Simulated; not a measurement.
# Bands of honeycomb SbBi bilayer along high-symmetry lines

Honeycomb SbBi bilayer, with a = 4.292 Å in the plane. These bands were taken from an r²SCAN calculation by the program (a plane-wave cutoff of 500 eV and 12 × 12 × 1 k-points). Zero is the top of the valence band.

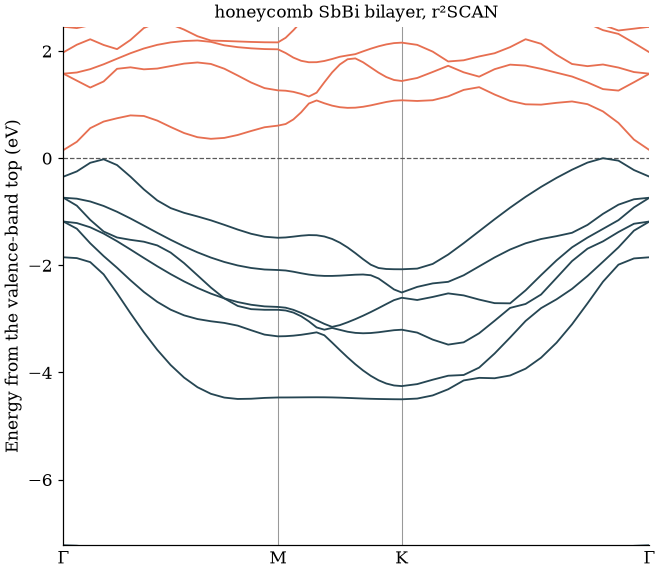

On the lines shown, the highest filled state is between Γ and K (about 19 % of the way from Γ), the lowest empty one at Γ. That makes an indirect gap of 0.15 eV. Vertical transitions start at 0.50 eV, at Γ. The top valence bands (6 of them) reach down to −4.5 eV. Spin–orbit coupling is left out.

```
point  highest filled (eV)  lowest empty (eV)  difference (eV)
    Γ                −0.34               0.15             0.50
    M                −1.49               0.61             2.09
    K                −2.07               1.08             3.15
```

Measured cost: 32 s on 8 threads of Intel Xeon Platinum 8259CL at 2.50GHz (Skylake/Cascade Lake), shared host (SCF, bands and DOS, r2SCAN-D4, BiSb, 4 atoms, k-mesh 12×12×1, cutoff 500 eV).
